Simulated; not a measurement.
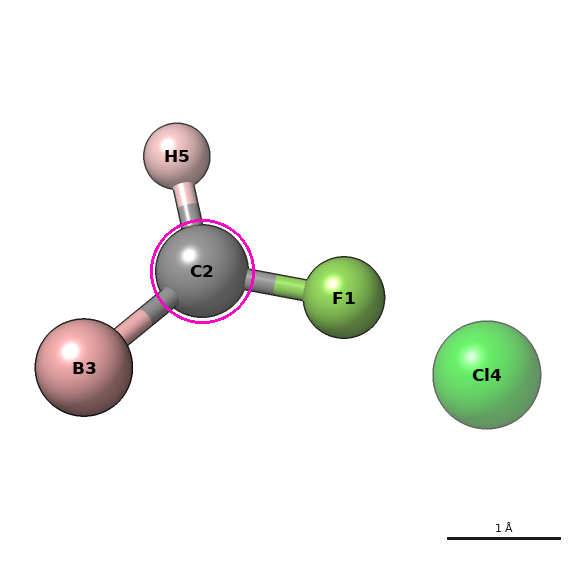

Orthographic view. Atoms fade into the background with distance from the viewer. Computed geometry: PBE0-D4/def2-TZVP optimisation. No frequency run is at hand to confirm it as a minimum.

Name the neighbours of the circled atom.

The circled atom is C2; it is bonded to F1, B3, H5.

Which atom is nearest the viewer?

B3, 1.0 Å in front of the mean position.

Which two atoms are farthest apart in space?

B3 and Cl4, 4.40 Å.

Which atom is farthest from the viewer?

Cl4, 1.6 Å behind the mean position.

Cost: the PBE0-D4/def2-TZVP run behind this (5 atoms in its input) took 27 s on 2 threads of Arm Neoverse V1. The host was shared, and the program was a development build.
